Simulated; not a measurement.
# I(V) of Ni(111) / 5.5 Å vacuum / Ni(111), part 2 of 3

How does Ni(111) / 5.5 Å vacuum / Ni(111) conduct as the bias rises, and where does the voltage fall?

unnamed code; plane-wave DFT, PBE, PAW files, collinear spin; density and current solved under bias between two reservoirs (Landauer), atoms on ideal sites.

So far: Starting point; Parallel moments.

### 2. Parallel moments (continued)

Curves for up to five of the biases; the window between the two Fermi levels is ±V/2. The transmission per spin, zone mean, spin down by energy, zero at the mean Fermi level; read off at these points:

| energy (eV) | 0 V | 0.2 V | 0.5 V | 1 V |
| --- | --- | --- | --- | --- |
| -0.70 | - | - | - | 0.00582 |
| -0.60 | - | - | - | 0.0171 |
| -0.50 | - | - | 0.0168 | 0.0168 |
| -0.43 | - | - | 0.0305 | 0.0209 |
| -0.40 | - | - | 0.0238 | 0.0251 |
| -0.36 | - | 0.0230 | 0.0250 | 0.0311 |
| -0.30 | - | 0.0160 | 0.0174 | 0.0171 |
| -0.22 | 0.0257 | 0.0204 | 0.0175 | 0.0194 |
| -0.20 | 0.0226 | 0.0215 | 0.0170 | 0.0223 |
| -0.18 | 0.0187 | 0.0219 | 0.0160 | 0.0254 |
| -0.14 | 0.0152 | 0.0193 | 0.0191 | 0.0250 |
| -0.10 | 0.0154 | 0.0151 | 0.0210 | 0.0183 |
| 0.00 | 0.0134 | 0.0137 | 0.0144 | 0.0169 |
| 0.10 | 0.0141 | 0.0121 | 0.0126 | 0.0132 |
| 0.20 | 0.0115 | 0.0128 | 0.0135 | 0.0135 |
| 0.30 | - | 0.0132 | 0.0121 | 0.0144 |
| 0.40 | - | - | 0.0128 | 0.0156 |
| 0.50 | - | - | 0.0137 | 0.0147 |
| 0.60 | - | - | - | 0.0164 |
| 0.70 | - | - | - | 0.0130 |

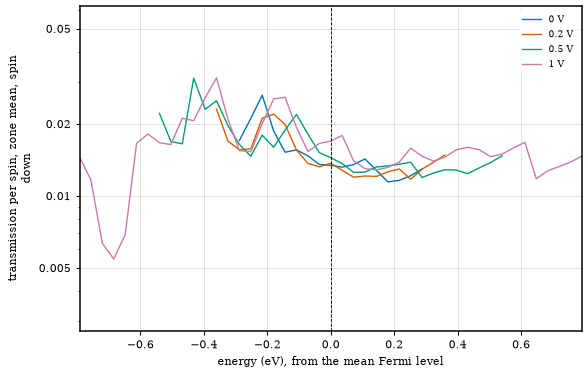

Transmission per spin, zone mean, spin down against energy.

The open channels of the leads at 0 V, zone mean by energy, zero at the Fermi level:

| energy (eV) | channels left up | channels_left down | channels right up | channels_right down |
| --- | --- | --- | --- | --- |
| -0.288 | 0.536 | 1.57 | 0.536 | 1.57 |
| -0.252 | 0.557 | 1.58 | 0.557 | 1.58 |
| -0.216 | 0.578 | 1.43 | 0.578 | 1.43 |
| -0.180 | 0.578 | 1.49 | 0.578 | 1.49 |
| -0.144 | 0.578 | 1.56 | 0.578 | 1.56 |
| -0.108 | 0.599 | 1.70 | 0.599 | 1.70 |
| -0.072 | 0.599 | 1.65 | 0.599 | 1.65 |
| -0.036 | 0.620 | 1.71 | 0.620 | 1.71 |
| 0.000 | 0.630 | 1.78 | 0.630 | 1.78 |
| 0.036 | 0.651 | 1.71 | 0.651 | 1.71 |
| 0.072 | 0.651 | 1.80 | 0.651 | 1.80 |
| 0.108 | 0.651 | 1.96 | 0.651 | 1.96 |
| 0.144 | 0.651 | 1.93 | 0.651 | 1.93 |
| 0.180 | 0.641 | 1.58 | 0.641 | 1.58 |
| 0.216 | 0.661 | 1.30 | 0.661 | 1.30 |
| 0.252 | 0.661 | 1.09 | 0.661 | 1.09 |
| 0.288 | 0.661 | 1.09 | 0.661 | 1.09 |

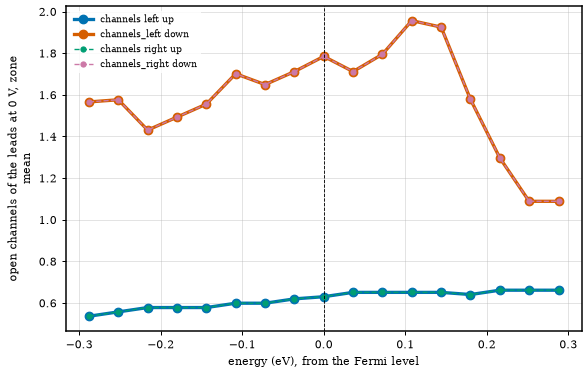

Open channels of the leads at 0 V, zone mean, plotted against energy.

The Hartree potential energy less that at 0 V, planar mean by z:

| z (Å) | 0.2 V (eV) | 0.5 V (eV) | 1 V (eV) |
| --- | --- | --- | --- |
| 5 | 0.0910 | 0.227 | 0.454 |
| 10 | 0.0998 | 0.250 | 0.498 |
| 15 | 0.0998 | 0.249 | 0.497 |
| 20 | 0.0991 | 0.248 | 0.494 |
| 25 | 0.0994 | 0.249 | 0.496 |
| 30 | 0.0987 | 0.252 | 0.505 |
| 35 | -0.101 | -0.252 | -0.505 |
| 40 | -0.0989 | -0.248 | -0.496 |
| 45 | -0.100 | -0.250 | -0.501 |
| 50 | -0.0998 | -0.250 | -0.501 |
| 55 | -0.100 | -0.250 | -0.502 |
| 60 | -0.0785 | -0.197 | -0.397 |

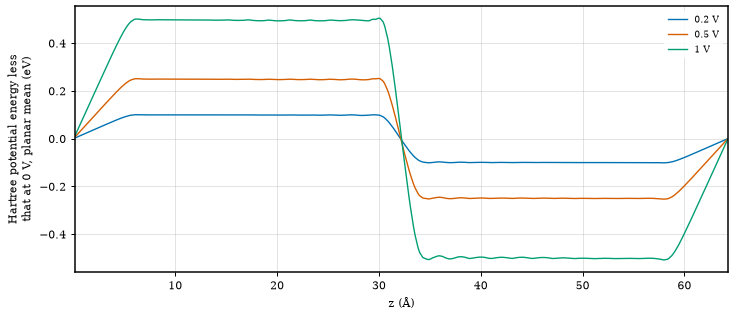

Hartree potential energy less that at 0 V, planar mean, plotted against z.

The biased cycles converged, and the potential of a lead differs from one period to the next by at most 21 meV, within some hundredths of an eV as wanted.

By hand: at 1 V the transmission averages 0.0139 per spin between −V/2 and V/2, so I ≈ G0 T V = 7.748×10⁻⁵ S × 0.0139 × 1 V = 1.1e-6 A, against 1.1e-6 A from the program's sum.

### 3. Antiparallel moments

The upper electrode's moments are turned round and all else is kept, so that majority electrons of one side must enter minority states of the other.

Contents of input.yaml:

```yaml
crystal:
  lattice:
    - [2.4918442969, 0.0, 0.0]
    - [-1.2459221485, 2.1580004634, 0.0]
    - [0.0, 0.0, 64.2608116697]
  atoms:
    - { symbol: Ni, position: [0.0, 0.0, 0.108931086], spin: 1.0 }
    - { symbol: Ni, position: [0.3333333333, 0.6666666667, 0.1405924095], spin: 1.0 }
    - { symbol: Ni, position: [0.6666666667, 0.3333333333, 0.172253733], spin: 1.0 }
    - { symbol: Ni, position: [0.0, 0.0, 0.2039150566], spin: 1.0 }
    - { symbol: Ni, position: [0.3333333333, 0.6666666667, 0.2355763801], spin: 1.0 }
    - { symbol: Ni, position: [0.6666666667, 0.3333333333, 0.2672377036], spin: 1.0 }
    - { symbol: Ni, position: [0.0, 0.0, 0.2988990271], spin: 1.0 }
    - { symbol: Ni, position: [0.3333333333, 0.6666666667, 0.3305603507], spin: 1.0 }
    - { symbol: Ni, position: [0.6666666667, 0.3333333333, 0.3622216742], spin: 1.0 }
    - { symbol: Ni, position: [0.0, 0.0, 0.3938829977], spin: 1.0 }
    - { symbol: Ni, position: [0.3333333333, 0.6666666667, 0.4255443213], spin: 1.0 }
    - { symbol: Ni, position: [0.6666666667, 0.3333333333, 0.4572056448], spin: 1.0 }
    - { symbol: Ni, position: [0.3333333333, 0.6666666667, 0.5427943552], spin: -1.0 }
    - { symbol: Ni, position: [0.6666666667, 0.3333333333, 0.5744556787], spin: -1.0 }
    - { symbol: Ni, position: [0.0, 0.0, 0.6061170023], spin: -1.0 }
    - { symbol: Ni, position: [0.3333333333, 0.6666666667, 0.6377783258], spin: -1.0 }
    - { symbol: Ni, position: [0.6666666667, 0.3333333333, 0.6694396493], spin: -1.0 }
    - { symbol: Ni, position: [0.0, 0.0, 0.7011009729], spin: -1.0 }
    - { symbol: Ni, position: [0.3333333333, 0.6666666667, 0.7327622964], spin: -1.0 }
    - { symbol: Ni, position: [0.6666666667, 0.3333333333, 0.7644236199], spin: -1.0 }
    - { symbol: Ni, position: [0.0, 0.0, 0.7960849434], spin: -1.0 }
    - { symbol: Ni, position: [0.3333333333, 0.6666666667, 0.827746267], spin: -1.0 }
    - { symbol: Ni, position: [0.6666666667, 0.3333333333, 0.8594075905], spin: -1.0 }
    - { symbol: Ni, position: [0.0, 0.0, 0.891068914], spin: -1.0 }
magnetization:
  spin_polarized: true
kpoints:
  mp_grid: { grid: [9, 9, 1] }
hamiltonian:
  xc: pbe
scf:
  occupations: { method: fermi_dirac, width: 0.1 }
  max_iter: 80
output:
  current_voltage:
    leads: [[5, 6], [17, 18]]
    bias: [0.2, 0.5, 1.0]
    kmesh: [24, 24]
    de: 0.036
    electrode_ends: [11, 12]
  write_potential: true
  write_density: true
  volumetric_format: npy
```

Run with:

```console
dft run input.yaml --threads 4 --pin off --max-ram 15360MiB --backend cpu --events-out ev --progress --plain --runs-dir out
```

Numbers of over 12 decimals in the logs are rounded to 6 here.

Output:

```text
[...]
Crystal: 24 atoms, lattice volume = 345.556 Å³
Basis set: ecut = 420 eV, 6509 PW (Γ)
Bands: 274, of which v1, the nominal top of the filled ones, is band 216 counted from 1 (215 counted from 0)
Symmetry: 6 space group operations
[...]
k-points: 12 of 81 (time reversal used)
[...]
Starting moments: Σ|m| = 24 μB on 24 of 24 sites
Starting magnetic order: antiferromagnet; an inversion exchanges its spin sublattices: spin-degenerate at every k-point
[...]
SCF iter   1: F=—  HF=-140132.047223 eV  |F-HF|=—  |Δ(HF+E_count)|=         —  Δρ=3.48e-2 (↑3.48e-2 ↓3.48e-2)  dr2=2.08e1  dr2_m=4.02e-1  M=-0.000 μB ∫|m|=22.479 μB  β_m=0.30  ethr=3.10e-3  ⟨swp⟩=5.8  Hψ=24582  notcnv=0  defer=599
[...]
SCF iter  18: F=-140151.362474 eV  HF=-140151.362474 eV  |F-HF|=3.73e-8  |Δ(HF+E_count)|=   1.73e-8  Δρ=1.98e-6 (↑1.98e-6 ↓1.98e-6)  dr2=4.64e-8  dr2_m=2.33e-9  M=0.000 μB ∫|m|=16.568 μB  ethr=6.86e-12  ⟨swp⟩=12.0  Hψ=36603  notcnv=0
SCF 1 converged in 18 iterations: F = -140151.362474 eV  dr2 = 4.64e-8
[...]
bias +0 V, iteration  1: dr2 1.10e-1 eV, mean Fermi level 12.5304 eV
bias +0 V, iteration  2: dr2 4.29e-2 eV, mean Fermi level 12.5309 eV
bias +0 V, iteration  3: dr2 5.44e-3 eV, mean Fermi level 12.5307 eV
bias +0 V, iteration  4: dr2 1.28e-2 eV, mean Fermi level 12.5311 eV
bias +0 V, iteration  5: dr2 2.81e-2 eV, mean Fermi level 12.5317 eV
bias +0 V, iteration  6: dr2 8.18e-4 eV, mean Fermi level 12.5322 eV
bias +0 V, iteration  7: dr2 3.63e-4 eV, mean Fermi level 12.5317 eV
bias +0 V, iteration  8: dr2 1.57e-3 eV, mean Fermi level 12.5320 eV
bias +0 V, iteration  9: dr2 1.83e-4 eV, mean Fermi level 12.5307 eV
bias +0 V, iteration 10: dr2 4.64e-4 eV, mean Fermi level 12.5316 eV
bias +0 V, iteration 11: dr2 3.43e-4 eV, mean Fermi level 12.5307 eV
bias +0 V, iteration 12: dr2 6.88e-5 eV, mean Fermi level 12.5316 eV
bias +0 V, iteration 13: dr2 1.75e-5 eV, mean Fermi level 12.5310 eV
bias +0 V, iteration 14: dr2 1.40e-5 eV, mean Fermi level 12.5311 eV
bias +0 V, iteration 15: dr2 1.08e-5 eV, mean Fermi level 12.5309 eV
bias +0 V, iteration 16: dr2 2.44e-6 eV, mean Fermi level 12.5310 eV
bias +0 V, iteration 17: dr2 1.04e-6 eV, mean Fermi level 12.5310 eV
bias +0 V, iteration 18: dr2 6.90e-7 eV, mean Fermi level 12.5310 eV
bias +0 V, iteration 19: dr2 5.89e-7 eV, mean Fermi level 12.5310 eV
bias +0 V, iteration 20: dr2 3.29e-7 eV, mean Fermi level 12.5310 eV
bias +0 V, iteration 21: dr2 1.03e-7 eV, mean Fermi level 12.5310 eV
bias +0 V, iteration 22: dr2 9.32e-8 eV, mean Fermi level 12.5310 eV
bias +0.2 V, iteration  1: dr2 5.26e2 eV, mean Fermi level 12.5288 eV
bias +0.2 V, iteration  2: dr2 3.07e2 eV, mean Fermi level 12.5304 eV
bias +0.2 V, iteration  3: dr2 5.32e0 eV, mean Fermi level 12.5297 eV
bias +0.2 V, iteration  4: dr2 1.55e0 eV, mean Fermi level 12.5250 eV
bias +0.2 V, iteration  5: dr2 1.28e0 eV, mean Fermi level 12.5342 eV
bias +0.2 V, iteration  6: dr2 4.84e-1 eV, mean Fermi level 12.5314 eV
bias +0.2 V, iteration  7: dr2 2.11e-2 eV, mean Fermi level 12.5312 eV
bias +0.2 V, iteration  8: dr2 1.61e-1 eV, mean Fermi level 12.5301 eV
bias +0.2 V, iteration  9: dr2 7.92e-3 eV, mean Fermi level 12.5325 eV
bias +0.2 V, iteration 10: dr2 6.92e-3 eV, mean Fermi level 12.5303 eV
bias +0.2 V, iteration 11: dr2 1.22e-3 eV, mean Fermi level 12.5312 eV
bias +0.2 V, iteration 12: dr2 5.78e-4 eV, mean Fermi level 12.5307 eV
bias +0.2 V, iteration 13: dr2 4.55e-3 eV, mean Fermi level 12.5310 eV
bias +0.2 V, iteration 14: dr2 8.04e-4 eV, mean Fermi level 12.5306 eV
bias +0.2 V, iteration 15: dr2 1.44e-4 eV, mean Fermi level 12.5309 eV
bias +0.2 V, iteration 16: dr2 2.36e-5 eV, mean Fermi level 12.5308 eV
bias +0.2 V, iteration 17: dr2 4.12e-5 eV, mean Fermi level 12.5309 eV
bias +0.2 V, iteration 18: dr2 3.15e-5 eV, mean Fermi level 12.5308 eV
[...]
bias +1 V, iteration 15: dr2 1.67e-5 eV, mean Fermi level 12.5289 eV
bias +1 V, iteration 16: dr2 9.17e-6 eV, mean Fermi level 12.5290 eV
bias +1 V, iteration 17: dr2 1.20e-5 eV, mean Fermi level 12.5290 eV
bias +1 V, iteration 18: dr2 1.21e-5 eV, mean Fermi level 12.5290 eV
bias +1 V, iteration 19: dr2 6.81e-6 eV, mean Fermi level 12.5290 eV
bias +1 V, iteration 20: dr2 3.18e-6 eV, mean Fermi level 12.5290 eV
bias +1 V, iteration 21: dr2 4.59e-7 eV, mean Fermi level 12.5290 eV
bias +1 V, iteration 22: dr2 4.95e-7 eV, mean Fermi level 12.5290 eV
bias +1 V, iteration 23: dr2 1.02e-5 eV, mean Fermi level 12.5290 eV
bias +1 V, iteration 24: dr2 4.70e-7 eV, mean Fermi level 12.5290 eV
bias +1 V, iteration 25: dr2 1.36e-7 eV, mean Fermi level 12.5290 eV
bias +1 V, iteration 26: dr2 2.76e-8 eV, mean Fermi level 12.5290 eV
transmission: 410 of 4026 steps passed
transmission: 806 of 4026 steps passed
[...]
transmission: 4026 of 4026 steps passed
[...]
SCF converged after 18 iterations
Magnetization: 0.0000 μB (216.0000 up, 216.0000 down)
Absolute magnetization: 16.5865 μB (∫|ρ↑−ρ↓|, with the PAW one-centre terms)
[...]
Per-site moments (μB) at R_I (Å): [(0.675062, 1.027886), (0.668676, 1.027886), (0.626937, 1.027886), (0.612701, 1.027886), (0.615698, 1.027886), (0.618302, 1.027886), (0.618417, 1.027886), (0.615833, 1.027886), (0.612580, 1.027886), (0.626546, 1.027886), (0.668364, 1.027886), (0.674500, 1.027886), (-0.674500, 1.027886), (-0.668364, 1.027886), (-0.626546, 1.027886), (-0.612580, 1.027886), (-0.615833, 1.027886), (-0.618417, 1.027886), (-0.618302, 1.027886), (-0.615698, 1.027886), (-0.612701, 1.027886), (-0.626937, 1.027886), (-0.668676, 1.027886), (-0.675061, 1.027886)]
Free energy (F): -140151.362474 eV
[...]
Internal energy: -140150.024221 eV  (E = F + TS)
E sigma→0 (E₀):  -140150.693348 eV
Entropy (-TS):   -1.338253 eV (-55.761 meV/atom)
Fermi energy:    12.528584 eV
[...]
--- Band table (eV; the first three rows and the last of 24) ---
  k-point 0 ↑: bands = [... 212 lower, 11.8546, 11.8546, 11.8624, 11.8624, 11.8740, 11.8740, 11.9144, 11.9144, ... 54 higher]
  k-point 1 ↑: bands = [... 212 lower, 11.7728, 11.8297, 11.8332, 11.8628, 11.8663, 11.9161, 11.9251, 11.9355, ... 54 higher]
  k-point 2 ↑: bands = [... 212 lower, 11.8780, 11.8870, 11.9264, 11.9482, 11.9989, 12.0005, 12.0633, 12.0711, ... 54 higher]
  k-point 11 ↓: bands = [... 212 lower, 12.6107, 12.6495, 12.6495, 12.6546, 17.2250, 17.2284, 17.2285, 17.2856, ... 54 higher]
--- Current–voltage curve ---
[...]
electrodes : end at 29.38 and 34.88 Å
  density    : 291 bands, filled at a thermal energy of 1.000e-1 eV; current at 300 K
[...]
+0.2     1.7450e-7           1.6000e-7            1.7453e-7      7.6780e-10     +0.199           1.87e-3           20.6   23
[...]
At 0 V the conductance is 8.9056e-7 S, 1.6561e13 S/m².
```

Wall time 50 min (4 threads of Arm Neoverse V1, shared host); peak memory 3.6 GiB; 3.2 h of CPU time.

This step gave:

- free energy: -140151.3625 eV
- energy at zero smearing: -140150.6933 eV
- conductance at 0 V: 1.66e13 S/m²
- conductance at 0 V per cell: 0.01149 G₀
- current at 0.2 V: 1.75e-7 A
- voltage drop at 0.2 V: 0.1990 V
- current at 0.5 V: 4.76e-7 A
- voltage drop at 0.5 V: 0.4978 V
- current at 1 V: 1.09e-6 A
- voltage drop at 1 V: 0.9945 V
- I/V at the lowest positive bias, per cell: 0.01126 G₀

Cell area 5.377 Å². Current through one cell against bias:

| bias (V) | I (μA) | current ampere up (μA) | current_ampere down (μA) |
| --- | --- | --- | --- |
| 0.000 | 0 | 0 | 0 |
| 0.200 | 0.175 | 0.0843 | 0.0902 |
| 0.500 | 0.476 | 0.212 | 0.264 |
| 1.000 | 1.09 | 0.434 | 0.659 |

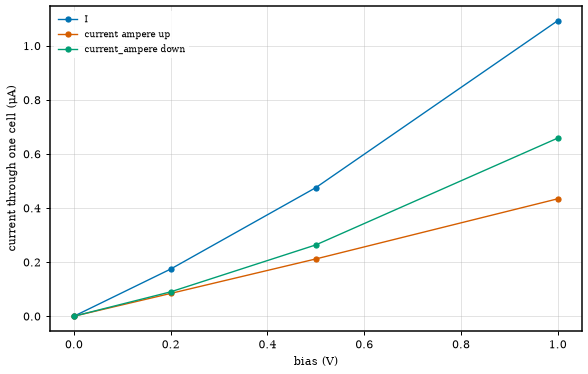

Current through one cell against bias.

Curves for up to five of the biases; the window between the two Fermi levels is ±V/2. The transmission per spin, zone mean, spin up by energy, zero at the mean Fermi level; read off at these points:

| energy (eV) | 0 V | 0.2 V | 0.5 V | 1 V |
| --- | --- | --- | --- | --- |
| -0.60 | - | - | - | 0.0181 |
| -0.58 | - | - | - | 0.0191 |
| -0.50 | - | - | 0.0178 | 0.0104 |
| -0.40 | - | - | 0.00954 | 0.0118 |
| -0.36 | - | 0.0114 | 0.00917 | 0.0183 |
| -0.20 | 0.0110 | 0.00975 | 0.00879 | 0.00907 |
| 0.00 | 0.0115 | 0.0112 | 0.00999 | 0.0103 |
| 0.11 | 0.0127 | 0.0117 | 0.0122 | 0.00924 |
| 0.20 | 0.0105 | 0.0135 | 0.0148 | 0.0106 |
| 0.25 | 0.0112 | 0.0139 | 0.0166 | 0.0115 |
| 0.40 | - | - | 0.0143 | 0.0152 |
| 0.60 | - | - | - | 0.0172 |

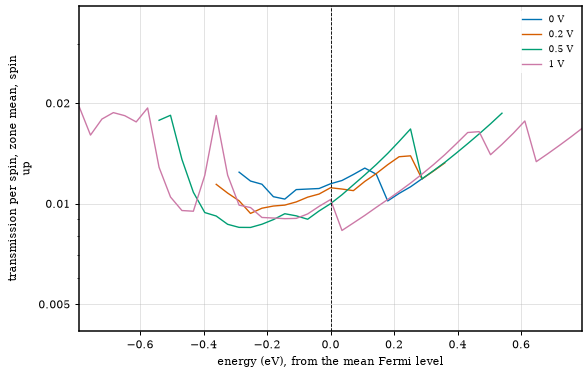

Transmission per spin, zone mean, spin up against energy.

(Part 2 of 3 ends here.)

[Logs are printed without paths, hosts, clocks, repeated set-up lines and the standing remarks that a program may print on its own settings, such as how far it seeks lower states.]

[Hosts, paths, dates, database ids (printed as entryN), source tags and the programs' standing remarks are cut or masked in the printed files.]
